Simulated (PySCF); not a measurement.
System: C$_{7}$H$_{16}$B$_{2}$.

```xyz
25

B    -3.4150   -0.7691   -0.7604
C    -1.9077   -1.1455   -0.5513
C    -1.3331   -0.8874    0.8236
C    -0.9314    0.5184    1.2814
B    -1.0088    1.7590    0.3830
C     0.1012   -0.6011    1.0755
C     1.1464   -0.5173   -0.0097
C     2.2115    0.5297    0.3157
C     3.2954    0.5869   -0.7533
H    -4.0082   -0.1694    0.0481
H    -3.9447   -1.0870   -1.7538
H    -1.7240   -2.1941   -0.8123
H    -1.3490   -0.5753   -1.2985
H    -1.8386   -1.4711    1.5878
H    -1.1431    0.6867    2.3341
H    -1.2445    2.7982    0.8712
H    -0.8356    1.7163   -0.7741
H     0.5113   -0.9933    2.0024
H     0.6932   -0.2677   -0.9679
H     1.6227   -1.4976   -0.1113
H     2.6650    0.2976    1.2822
H     1.7248    1.5051    0.4021
H     3.7958   -0.3752   -0.8416
H     4.0406    1.3388   -0.5048
H     2.8649    0.8383   -1.7201
```

Geometry: GFN2-xTB.

Level of theory: PySCF, PBE0/pcSseg-1, SCF density, gas phase, non-relativistic.

### What can the converged electron density and electron localisation function tell about the bonding?

C–C (1.48 Å): ρ at the midpoint is about 1.7 e/Å³; the ELF peaks at about 0.90 between the atoms (a covalent bond).
C–H (1.09 Å): ρ at the midpoint is about 2 e/Å³; the ELF climbs to about 1 towards the hydrogen, as it does in any bond to H (an ordinary covalent bond to hydrogen).

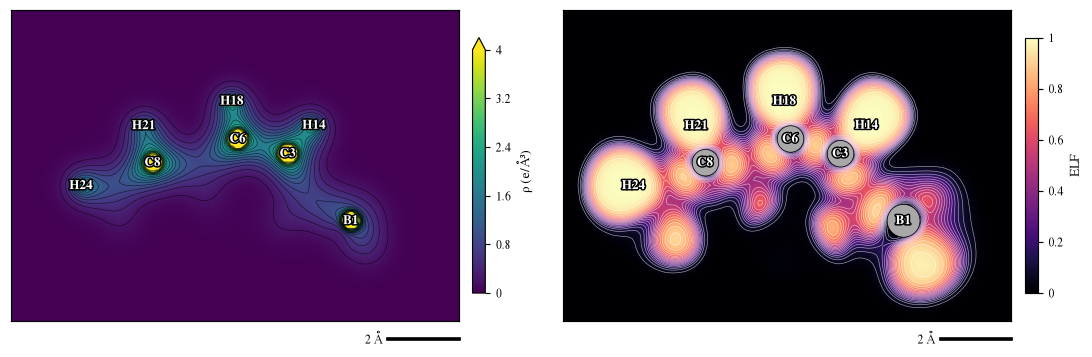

Computed electron density and electron localisation function on the plane of atoms C3, C6 and H18, in this order. Grey discs cover the atomic cores in the ELF map. 

Run time: the PBE0/pcSseg-1 NMR shielding run behind this (25 atoms in its input) took 2 min (wall time) on one thread of Arm Neoverse N1, with a peak memory of 1.1 GiB. The host was shared, so the time is rough.
